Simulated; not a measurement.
# 6 CH3CN in a periodic box: molecular dynamics, part 2 of 3

Purpose: to see how the packed molecules move, order and perhaps react. The start is relaxed first. Runs: 300 steps of 0.5 fs under a Langevin thermostat at 250 K; 400 steps of 0.5 fs under a Langevin thermostat and barostat at 250 K and 5 GPa. The molecules were packed at random to 0.871 g/cm³.

DFT PBE+D3(BJ), plane waves, PAW, scalar-relativistic, no spin polarisation. Earlier steps stand in the parts before.

## (5) The output, continued: dynamics from the start

Output, continued, shortened:

```text
md step     6: t =     3.00 fs  T =   162.5 K  F+E_penalty+E_count = -5601.97104282 eV  E_kin = 0.756107 eV  (6 SCF iters)
[...]
md step    23: t =    11.50 fs  T =   173.8 K  F+E_penalty+E_count = -5601.99684999 eV  E_kin = 0.808730 eV  (6 SCF iters)
[...]
md step    40: t =    20.00 fs  T =   137.6 K  F+E_penalty+E_count = -5601.74854211 eV  E_kin = 0.640090 eV  (8 SCF iters)
[...]
  atom   3  N     -0.07791400     0.90282979    -1.70267244
  atom   4  H      0.84285500     0.78196221     0.06429005
  atom   5  H      0.27643174    -0.34632246     0.19887664
  atom   6  H     -0.09293726     0.11058162    -0.51775598
  atom   7  C      1.45639074    -1.65528814    -1.10368584
  atom   8  C     -3.08985322    -1.20825273     1.22948616
[...]
--- MD trajectory: 300 steps, t = 0.0 → 150.0 fs ---
  final state: T = 204.4 K   F+E_penalty+E_count = -5601.25904060 eV   E_kin = 0.951076 eV
```

Wall time 4.1 min (1 thread of AMD EPYC 9R45 (Zen 5), shared host); peak memory 0.55 GiB.

## (6) Frames and traces

The trajectory, every 16 steps (energies from step 0); msd is the mean square displacement from the start, the centre of mass held:

```csv
time (fs),T (K),potential energy change (meV/atom),msd H (Å²),msd C (Å²),msd N (Å²)
0.0,243,0.0,0.000,0.000,0.000
8.0,151,14.3,0.009,0.002,0.003
16.0,169,13.4,0.024,0.007,0.010
24.0,141,19.5,0.041,0.013,0.018
32.0,191,16.5,0.067,0.017,0.023
40.0,178,18.1,0.106,0.023,0.025
48.0,173,17.8,0.161,0.026,0.026
56.0,171,18.4,0.200,0.031,0.025
64.0,226,19.0,0.246,0.039,0.023
72.0,173,26.1,0.295,0.043,0.027
80.0,204,24.4,0.301,0.048,0.030
88.0,220,23.9,0.287,0.053,0.039
96.0,185,26.6,0.279,0.061,0.042
104.0,236,25.3,0.280,0.068,0.048
112.0,240,25.1,0.300,0.072,0.056
120.0,248,22.3,0.301,0.077,0.067
128.0,224,31.5,0.306,0.082,0.079
136.0,265,26.7,0.322,0.089,0.089
144.0,242,25.7,0.364,0.097,0.100
150.0,204,31.3,0.364,0.108,0.109
```

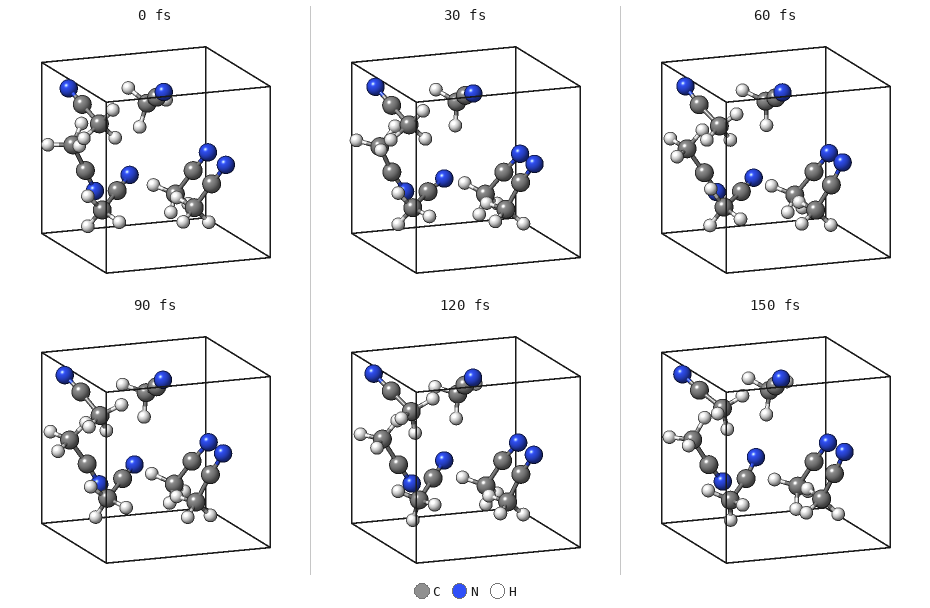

Six frames of the run, seen slightly off an axis. Each atom of the cell is drawn once. Atoms are followed across the cell's faces. Sticks are the contacts of the first frame, kept unless stretched by 40 %.

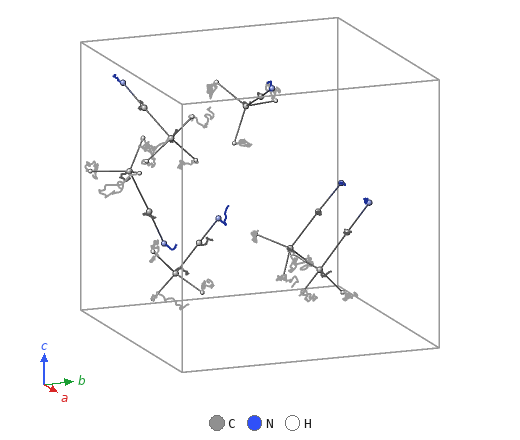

The track of every atom over the whole run, drawn from its starting place (pale balls).

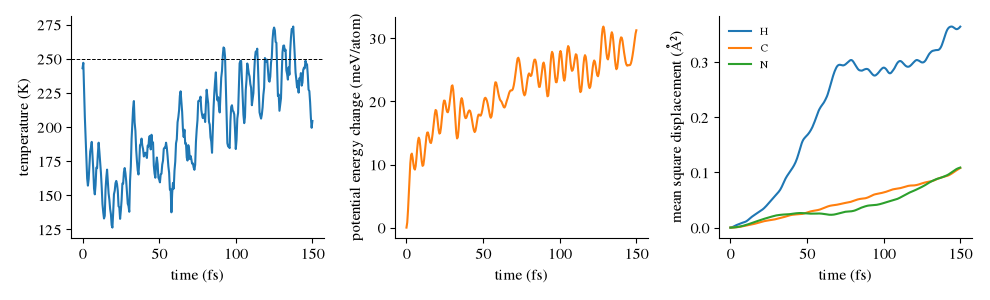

Traces against time; each panel has its own scale. The dashed line is the set temperature.

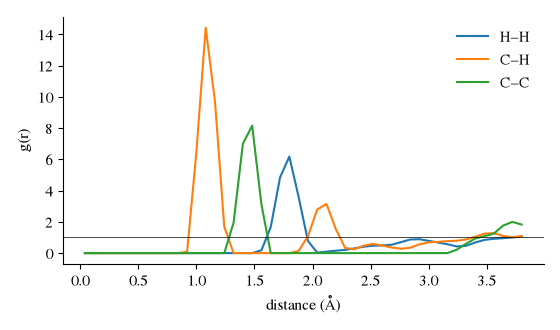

Pair distribution functions over the second half of the run, in bins of 0.08 Å, lightly smoothed, out to 3.9 Å.

First peaks of g(r) (not always the tallest), and, where a minimum follows, the mean number of second-named atoms round a first-named one up to the next minimum:

```csv
pair,peak (Å),height,minimum (Å),neighbours
H–H,1.80,6.2,2.04,2.0
C–H,1.08,14.4,1.32,1.5
C–C,1.48,8.2,1.64,1.0
```

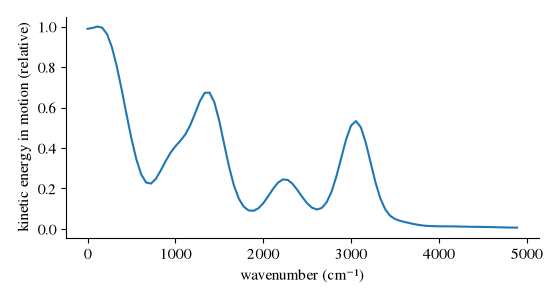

Power spectrum of the mass-weighted velocities; a run of 150 fs resolves no finer than about 440 cm⁻¹.

Maxima of the velocity power spectrum (cm⁻¹, relative height; resolution about 440 cm⁻¹): 1390 (67), 3060 (53).

## (7) Frames from the trajectory

Positions (Å) and forces (eV/Å):

```xyz
36
Lattice="7.774 0.000 0.000 0.000 7.774 0.000 0.000 0.000 7.774" Properties=species:S:1:pos:R:3:forces:R:3 pbc="T T T" time_fs=50.0 T=162 dE=0.6949
C     2.085    0.185    4.215   -2.013    0.203    1.431
C     1.983    0.940    3.016    0.455    0.461   -0.513
N     1.934    1.594    2.055   -0.129   -0.068   -0.047
H     1.139   -0.424    4.385    0.788    0.799    0.006
H     2.832   -0.555    4.208    1.405   -0.948   -0.300
H     2.294    0.846    5.090   -0.296   -0.294   -0.450
C     6.291    0.023    6.217   -0.095   -1.421    1.040
C     5.108   -0.470    6.942    1.765    1.037   -1.413
N     4.206   -0.741    7.594   -1.508   -0.641    1.023
H     6.790   -0.863    5.737   -0.144    0.786    0.385
H     6.018    0.772    5.497   -0.247    0.378   -0.489
H     6.897    0.509    7.004    0.252   -0.165   -0.421
C     7.553    4.089    2.302   -0.497    0.354    1.247
C     8.064    4.647    3.552    0.145    0.152    0.346
N     8.429    5.042    4.591   -0.186   -0.170   -0.714
H     7.546    4.805    1.490   -0.259    0.411   -0.220
H     8.196    3.289    1.996    0.455   -0.831   -0.239
H     6.547    3.692    2.555    0.350    0.203   -0.474
C     3.621    4.632    2.006    0.556    0.149    0.971
C     4.215    5.370    3.124    0.779    0.320    1.804
N     4.698    5.897    4.069   -0.945   -0.975   -1.944
H     3.169    5.396    1.375   -0.150   -0.117   -0.517
H     4.455    4.091    1.507   -0.601    0.233   -0.022
H     2.886    3.903    2.408    0.313    0.257   -0.290
C     6.552    0.143    2.572   -0.413   -0.042    0.876
C     5.703    1.275    2.973    1.582   -2.942   -0.748
N     5.066    2.148    3.340   -1.400    1.883    0.796
H     7.553    0.554    2.407    0.015   -0.121   -0.711
H     6.673   -0.595    3.404   -0.382    0.605   -0.284
H     6.086   -0.439    1.757    0.363    0.491   -0.080
C     3.433    3.364    6.391   -0.241   -0.757   -0.247
C     4.807    3.276    6.865    1.821   -0.308    1.312
N     5.894    3.203    7.333   -2.164    0.145   -1.067
H     2.999    4.324    6.710    0.014   -0.100   -0.240
H     3.476    3.290    5.282   -0.234    0.195    0.424
H     2.780    2.517    6.786    0.846    0.837   -0.231
36
Lattice="7.774 0.000 0.000 0.000 7.774 0.000 0.000 0.000 7.774" Properties=species:S:1:pos:R:3:forces:R:3 pbc="T T T" time_fs=100.0 T=184 dE=0.9921
C     2.208    0.270    4.095    1.917   -0.293    1.853
C     2.106    1.132    2.963    0.253   -0.619   -0.699
N     2.114    1.717    1.957   -0.224    0.220    0.036
H     1.291   -0.224    4.423   -0.115   -0.250   -0.404
H     3.105   -0.491    4.038   -1.644    1.146   -0.231
H     2.495    0.916    4.972   -0.139   -0.368   -0.486
C     6.088    0.159    6.250   -0.024    1.610   -1.006
C     5.020   -0.336    7.031   -0.442   -0.117    0.365
N     4.133   -0.773    7.633   -0.435   -0.133    0.396
H     6.703   -0.655    5.977    1.158   -1.143   -0.152
H     5.670    0.492    5.266    0.189    0.116    0.784
H     6.657    0.996    6.723   -0.405   -0.488   -0.213
C     7.667    4.068    2.250    1.949    2.002   -0.412
C     8.033    4.612    3.561   -1.044   -1.443   -2.907
N     8.498    5.026    4.512    1.049    1.248    2.763
H     7.525    4.984    1.572   -0.059   -1.299    0.569
H     8.610    3.531    1.904   -1.306    0.224    0.081
H     6.791    3.464    2.286   -0.654   -0.534   -0.146
C     3.704    4.617    2.095   -1.283   -0.568    1.678
C     4.360    5.181    3.243   -0.626   -0.292   -0.982
N     4.801    5.793    4.109    0.835    0.736    1.359
H     3.236    5.476    1.610   -0.446   -0.084   -0.326
H     4.452    4.231    1.450    0.600   -0.715   -0.820
H     2.985    3.796    2.472    0.965    1.153   -0.909
C     6.536    0.388    2.474   -0.543    0.296   -0.447
C     5.697    1.348    3.150    0.130    0.497   -0.082
N     5.008    2.194    3.558    0.149   -0.379    0.087
H     7.523    0.779    2.211   -0.020    0.346   -0.150
H     6.686   -0.507    3.045   -0.115   -0.665    0.537
H     5.947    0.140    1.577    0.337   -0.221   -0.152
C     3.476    3.377    6.267   -1.234    0.141    0.686
C     4.739    3.329    6.931   -1.008   -0.275   -0.869
N     5.761    3.264    7.444    1.727   -0.080    0.946
H     2.994    4.319    6.586    0.061    0.084   -0.567
H     3.593    3.295    5.179   -0.089    0.079    0.164
H     2.780    2.609    6.686    0.535    0.067   -0.346
36
Lattice="7.774 0.000 0.000 0.000 7.774 0.000 0.000 0.000 7.774" Properties=species:S:1:pos:R:3:forces:R:3 pbc="T T T" time_fs=150.0 T=204 dE=1.1258
C     2.299    0.343    4.173   -0.553   -1.224    0.194
C     2.265    1.121    2.963   -0.433   -0.308    1.821
N     2.095    1.850    2.094   -0.078    0.903   -1.703
H     1.460   -0.428    4.172    0.843    0.782    0.064
H     3.230   -0.218    4.178    0.276   -0.346    0.199
H     2.261    0.922    5.116   -0.093    0.111   -0.518
C     6.016    0.290    6.474    1.456   -1.655   -1.104
C     4.937   -0.376    7.106   -3.090   -1.208    1.230
N     3.969   -0.804    7.644    2.143    0.851   -1.182
H     6.963   -0.310    6.509   -0.669    0.076   -0.227
H     5.810    0.603    5.444   -0.158   -0.246    0.066
H     6.222    1.157    7.010    0.399    1.906    1.037
C     7.620    4.359    2.352    0.329   -0.851    1.043
C     8.249    4.719    3.617    0.706    0.490    1.400
N     8.681    5.027    4.672   -0.646   -0.499   -1.863
H     7.688    5.117    1.607   -0.179    0.929   -0.543
H     8.050    3.466    1.906    0.514   -0.290    0.057
H     6.610    4.072    2.610   -0.601    0.240   -0.166
C     3.876    4.702    2.032    0.451    0.415   -1.325
C     4.466    5.242    3.228    1.088    0.503    0.446
N     4.999    5.693    4.172   -0.636   -0.292   -0.839
H     3.188    5.455    1.576    0.301   -0.542    0.279
H     4.584    4.347    1.190   -0.440    0.931    1.492
H     3.388    3.793    2.304   -0.933   -0.788    0.237
C     6.360    0.530    2.352   -0.064    0.332   -0.064
C     5.665    1.548    3.080    0.754   -0.734    0.808
N     5.160    2.214    3.876   -0.729    0.866    0.332
H     7.439    0.691    2.373    0.233    0.279   -0.109
H     6.165   -0.443    2.835   -0.324    0.063   -0.454
H     5.980    0.689    1.348    0.155   -0.848   -0.545
C     3.365    3.565    6.371    1.069   -0.292    0.433
C     4.693    3.323    6.907   -0.129    1.167    0.704
N     5.698    3.195    7.475    0.281   -0.188   -0.108
H     2.934    4.557    6.584    0.400   -0.181   -0.185
H     3.537    3.350    5.330   -0.705    0.088   -0.898
H     2.799    2.791    6.863   -0.939   -0.440   -0.009
```

On run 1: Against a set 250 K the second half averages 229 K with a spread of 21 K (in equilibrium 36 atoms would scatter by about 34 K, over a far longer run). Over the second half H atoms stand 0.6 Å (root mean square) from where they began, and the farthest move is 1.3 Å.

## (8) Run 2

400 steps of 0.5 fs under a Langevin thermostat and barostat at 250 K and 5 GPa, starting from the last frame of an earlier run, with new velocities.

File input.yaml:

```yaml
crystal:
  lattice:
    - [7.773877, 0.0, 0.0]
    - [0.0, 7.773877, 0.0]
    - [0.0, 0.0, 7.773877]
  atoms:
    - { symbol: C, position: [0.29573122, 0.04419086, 0.53675974] }
    - { symbol: C, position: [0.29140587, 0.1442524, 0.38116864] }
    - { symbol: "N", position: [0.26952461, 0.23801411, 0.26931972] }
    - { symbol: H, position: [0.18774615, -0.0551129, 0.53662548] }
    - { symbol: H, position: [0.41552485, -0.02806407, 0.53750628] }
    - { symbol: H, position: [0.29083971, 0.11861583, 0.65806131] }
    - { symbol: C, position: [0.77385072, 0.03727513, 0.83284827] }
    - { symbol: C, position: [0.63512929, -0.04838476, 0.91404049] }
    - { symbol: "N", position: [0.51058564, -0.10349149, 0.98323813] }
    - { symbol: H, position: [0.89571645, -0.03991737, 0.83730204] }
    - { symbol: H, position: [0.74734926, 0.07762403, 0.70027985] }
    - { symbol: H, position: [0.80037262, 0.14883173, 0.90170615] }
    - { symbol: C, position: [0.98020111, 0.56066513, 0.3025907] }
    - { symbol: C, position: [1.06115198, 0.60706296, 0.46522016] }
    - { symbol: "N", position: [1.11666417, 0.64671836, 0.60103609] }
    - { symbol: H, position: [0.98897839, 0.65829569, 0.20675534] }
    - { symbol: H, position: [1.03551528, 0.44580012, 0.24515887] }
    - { symbol: H, position: [0.85025973, 0.52379836, 0.33579012] }
    - { symbol: C, position: [0.49862536, 0.60477803, 0.26139461] }
    - { symbol: C, position: [0.57445965, 0.67433031, 0.41529132] }
    - { symbol: "N", position: [0.64305009, 0.73227194, 0.53672209] }
    - { symbol: H, position: [0.41004502, 0.701676, 0.20276453] }
    - { symbol: H, position: [0.58972118, 0.55915656, 0.15307532] }
    - { symbol: H, position: [0.43584107, 0.48790727, 0.29637558] }
    - { symbol: C, position: [0.81817748, 0.06819524, 0.30261216] }
    - { symbol: C, position: [0.72874285, 0.19915179, 0.39626548] }
    - { symbol: "N", position: [0.66381194, 0.28481154, 0.49861639] }
    - { symbol: H, position: [0.95695378, 0.08889872, 0.30531722] }
    - { symbol: H, position: [0.79308711, -0.05697265, 0.36472208] }
    - { symbol: H, position: [0.76928652, 0.08859943, 0.1733891] }
    - { symbol: C, position: [0.43280972, 0.45858622, 0.81950651] }
    - { symbol: C, position: [0.60367197, 0.42748274, 0.88854097] }
    - { symbol: "N", position: [0.7329634, 0.41095944, 0.96153478] }
    - { symbol: H, position: [0.3774803, 0.58621454, 0.84698175] }
    - { symbol: H, position: [0.45493927, 0.43089104, 0.68564964] }
    - { symbol: H, position: [0.3601095, 0.35895266, 0.88281172] }
basis:
  ecutwfc: 420.0
kpoints:
  mp_grid: { grid: [1, 1, 1] }
hamiltonian:
  xc: pbe
  dispersion: d3bj
scf:
  occupations: { method: fermi_dirac, width: 0.02 }
  lower_state_search: "off"
md:
  timestep: 0.5
  n_steps: 400
  ensemble: npt_langevin
  temperature: 250.0
  initial_velocities: maxwell_boltzmann
  seed: 380983
  friction: 0.01
  pressure: 5.0
  fix_cell: [shape]
```

Launch:

```
$ dft run input.yaml --threads 1 --pin off --max-ram 3072MiB --backend cpu --events-out ev --progress --plain --runs-dir out
```

What it wrote, shortened:

```text
Warning: md: disabling space-group detection — thermal motion breaks the input geometry's symmetry, so no spatial operation reduces the k-mesh or symmetrises the density; time reversal is kept, so that k and −k are solved as one point where they differ and the mesh holds both, and exact [...]
Warning: RAYON_NUM_THREADS=1 ignored (pool sized by the plan → 1); use --threads N
[...]
[... 3 set-up lines as earlier in the session ...]
[...]
md step    15: t =     7.50 fs  T =   263.8 K  F+E_penalty+E_count = -5601.27695756 eV  E_kin = 1.227333 eV  conserved = -5585.60327235 eV  P_inst = 0.8781 GPa  V = 462.5024 Å³  selection 1  (5 SCF iters)
[...]
md step    18: t =     9.00 fs  T =   265.4 K  F+E_penalty+E_count = -5601.25829012 eV  E_kin = 1.234993 eV  conserved = -5585.60337112 eV  P_inst = 1.2132 GPa  V = 459.4682 Å³  selection 1  (5 SCF iters)
md step    19: t =     9.50 fs  T =   263.2 K  F+E_penalty+E_count = -5601.26105198 eV  E_kin = 1.224755 eV  conserved = -5585.60318595 eV  P_inst = 1.3613 GPa  V = 458.3617 Å³  selection 1  (5 SCF iters)
```

## (9) The log goes on: dynamics from the last frame of the run before

The log, continued, shortened:

```text
md step    20: t =    10.00 fs  T =   275.2 K  F+E_penalty+E_count = -5601.26749010 eV  E_kin = 1.280703 eV  conserved = -5585.60337622 eV  P_inst = 1.5268 GPa  V = 457.2084 Å³  selection 1  (8 SCF iters)
[...]
md step    33: t =    16.50 fs  T =   249.8 K  F+E_penalty+E_count = -5601.09755092 eV  E_kin = 1.162309 eV  conserved = -5585.60296920 eV  P_inst = 1.9161 GPa  V = 439.0483 Å³  selection 1  (5 SCF iters)
[...]
  final state: T = 301.2 K   F+E_penalty+E_count = -5599.39619886 eV   E_kin = 1.401488 eV
  conserved energy: peak-to-peak 5.747e-3 eV (1.597e-4 eV/atom) at the most on one of 8 selections of grids, which stood over 48.0 fs
  cell: V = 308.7870 Å³ at the end; means of 401 rows, the approach among them: V = 342.7850 Å³, P_inst = 5.0129 GPa
  mean static stress (GPa): xx 4.5992  yy 3.9518  zz 4.9484  yz 0.6322  xz 0.5026  xy 0.4416
  the result is of one more SCF, on plane waves selected at the last cell: its energy does not rank with the rows'
```

Wall time 5.3 min (1 thread of AMD EPYC 9R45 (Zen 5), shared host); peak memory 0.57 GiB.

## (10) Frames and traces

The trajectory, every 16 steps (energies from step 0); msd is the mean square displacement from the start, the centre of mass held:

```csv
time (fs),T (K),potential energy change (meV/atom),conserved energy change (meV/atom),volume (Å³/atom),pressure (GPa),msd H (Å²),msd N (Å²),msd C (Å²)
0.0,243,0.0,0.00,13.05,0.9,0.000,0.000,0.000
8.0,262,0.1,0.01,12.82,1.0,0.017,0.001,0.003
16.0,255,4.4,0.00,12.24,1.9,0.048,0.004,0.009
24.0,308,7.3,0.02,11.45,2.6,0.068,0.009,0.015
32.0,282,25.4,0.06,10.60,3.8,0.115,0.015,0.026
40.0,321,38.9,0.05,9.77,4.2,0.214,0.022,0.040
48.0,329,64.1,0.07,9.07,7.5,0.336,0.027,0.057
56.0,412,73.7,0.00,8.58,8.0,0.458,0.032,0.077
64.0,441,86.9,0.09,8.26,10.4,0.584,0.041,0.099
72.0,539,72.2,0.01,8.17,7.3,0.754,0.064,0.135
80.0,492,68.0,0.09,8.22,9.1,0.909,0.106,0.172
88.0,476,59.2,0.01,8.35,6.1,1.041,0.168,0.208
96.0,412,57.7,0.08,8.53,6.5,1.200,0.237,0.237
104.0,393,52.5,-0.01,8.74,6.7,1.310,0.307,0.272
112.0,337,44.8,0.08,9.00,6.4,1.380,0.364,0.303
120.0,308,37.7,0.05,9.29,2.8,1.462,0.403,0.321
128.0,281,31.2,0.08,9.52,3.5,1.453,0.427,0.345
136.0,320,23.9,0.00,9.65,4.7,1.437,0.431,0.374
144.0,295,21.5,0.05,9.71,3.4,1.488,0.445,0.387
152.0,313,22.8,0.06,9.69,2.0,1.416,0.479,0.400
160.0,364,19.5,0.05,9.54,3.5,1.380,0.509,0.411
168.0,278,29.6,0.07,9.30,5.9,1.439,0.524,0.420
176.0,283,37.3,0.08,9.08,3.8,1.446,0.549,0.438
184.0,330,39.0,0.00,8.88,4.7,1.437,0.576,0.448
192.0,286,52.0,0.09,8.70,6.2,1.461,0.596,0.445
200.0,301,51.9,0.03,8.58,7.8,1.430,0.603,0.461
```

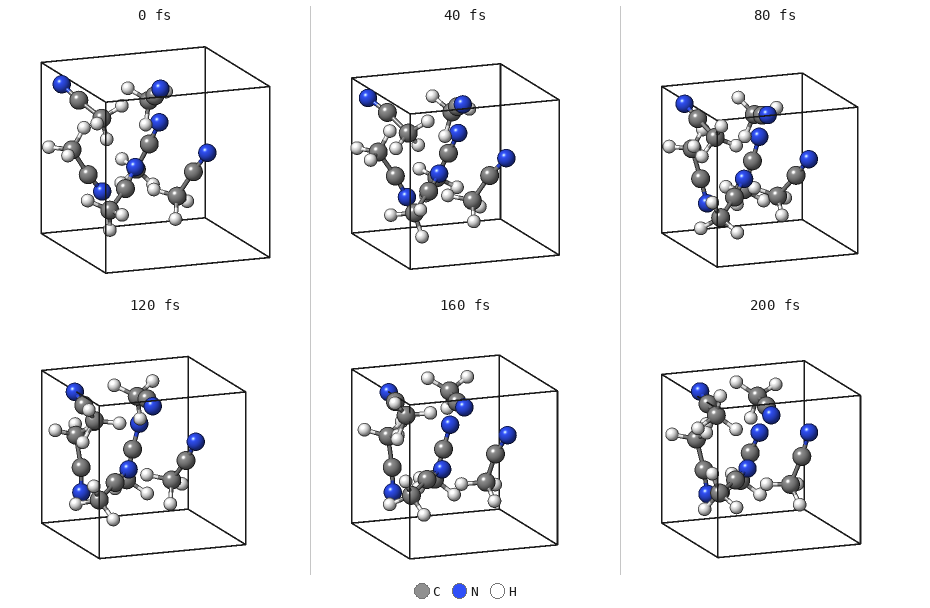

The system at six times, viewed slightly off an axis. Each atom of the cell is drawn once. Atoms are followed across the cell's faces. Sticks are the contacts of the first frame, kept unless stretched by 40 %.

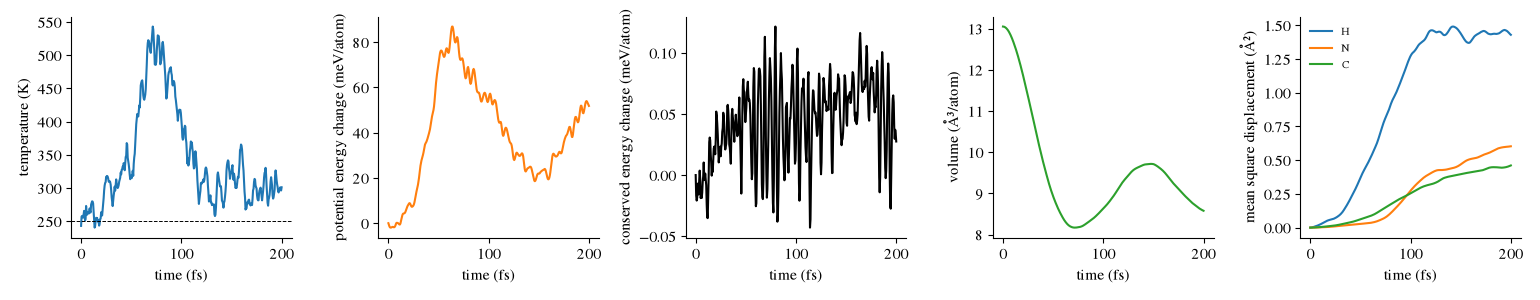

Time series of the run, each on its own scale. The dashed line is the set temperature.

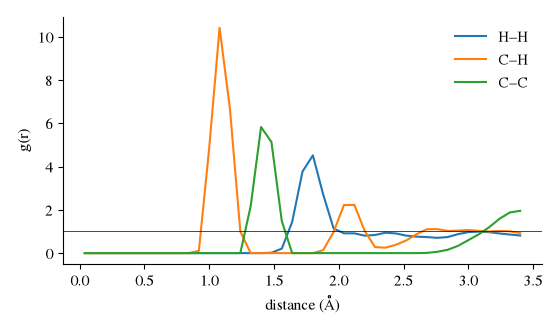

Pair distribution functions over the second half of the run, in bins of 0.08 Å, lightly smoothed, out to 3.5 Å.

First peaks of g(r) (not always the tallest), and, where a minimum follows, the mean number of second-named atoms round a first-named one up to the next minimum:

```csv
pair,peak (Å),height,minimum (Å),neighbours
H–H,1.80,4.5,2.76,4.7
C–H,1.08,10.4,1.32,1.5
C–C,1.40,5.8,1.64,1.0
```

(Continued in part 3 of 3.)
